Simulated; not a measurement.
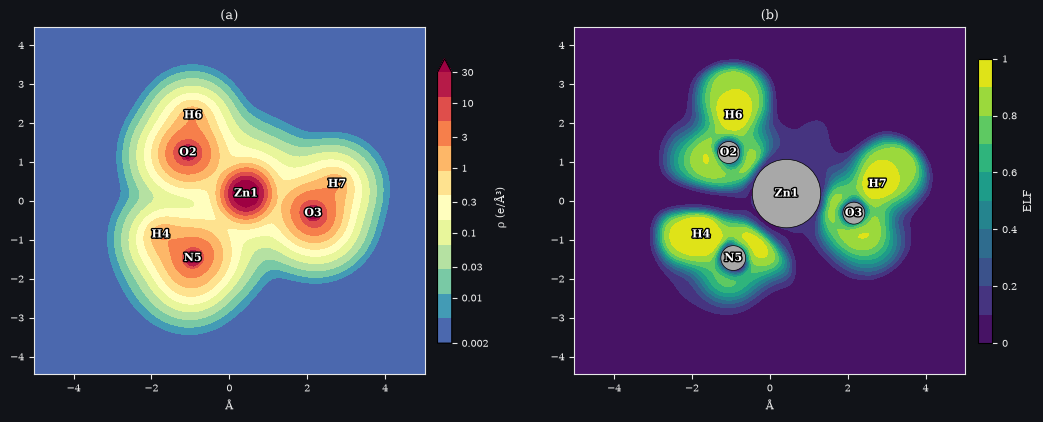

Figure 1: H₅NO₂Zn. (a) total electron density; (b) ELF on the plane of atoms Zn1, N5 and H4. Grey discs cover the atomic cores in the ELF map.

All numbers below come from RKS PBE0-D4/def2-SVP.

The calculation's input:

```
crystal:
  periodic: [false, false, false]
  atoms:
    - { symbol: Zn, position_ang: [0.225659, 0.588412, -1.07726] }
    - { symbol: O, position_ang: [1.822119, 0.520915, -0.160159] }
    - { symbol: O, position_ang: [-1.333139, 0.516146, -1.907488] }
    - { symbol: H, position_ang: [0.579546, -0.711303, 1.28383] }
    - { symbol: "N", position_ang: [-0.313237, -1.054567, 1.642804] }
    - { symbol: H, position_ang: [1.980475, 1.321515, 0.352301] }
    - { symbol: H, position_ang: [-1.293651, 0.70285, -2.850667] }
    - { symbol: H, position_ang: [-0.745908, -1.632327, 0.923991] }
    - { symbol: H, position_ang: [-0.921664, -0.251743, 1.792648] }
basis:
  gaussian: { orbitals: def2-SVP }
hamiltonian:
  xc: pbe0
  dispersion: d4
relax:
  f_tol: 0.03
  max_steps: 50
output:
  orbitals: {}
```

Launched as:

```sh
dft run input.yaml --threads 2 --pin off --max-ram 3072MiB --backend cpu --events-out ev --progress --plain --runs-dir out
```

The fields are those of the relaxed geometry.

### Read the bonding off the picture.

- Atoms in the plane: Zn, O, H and N.
- Zn–O (1.80 Å): ρ at the midpoint is about 0.82 e/Å³; the ELF peaks at about 0.85 in the valence shell of O, 0.6 Å from its nucleus, and is about 0.15 at the midpoint.
- Zn–N (2.15 Å): the density is about 0.42 e/Å³ at the midpoint; the ELF peaks at about 0.95 in the valence shell of N, 0.7 Å from its nucleus, and is about 0.20 at the midpoint.
- O–H (0.96 Å): ρ is about 3.6 e/Å³ halfway; the ELF climbs to about 1 towards the hydrogen, as it does in any bond to H: an ordinary covalent bond to hydrogen.
- N–H (1.02 Å): ρ at the midpoint is about 2.8 e/Å³; the ELF climbs to about 1 towards the hydrogen (a covalent bond by its length).
- The ELF also peaks beside O3 and O2, away from the bonds: lone-pair regions.

The PBE0-D4/def2-SVP relaxation behind this (9 atoms in its input) needed 39 s (wall time) on 2 threads of Intel Xeon at 2.7 GHz, with a peak memory of 0.23 GiB. The host was shared with other jobs. The program was a development build.
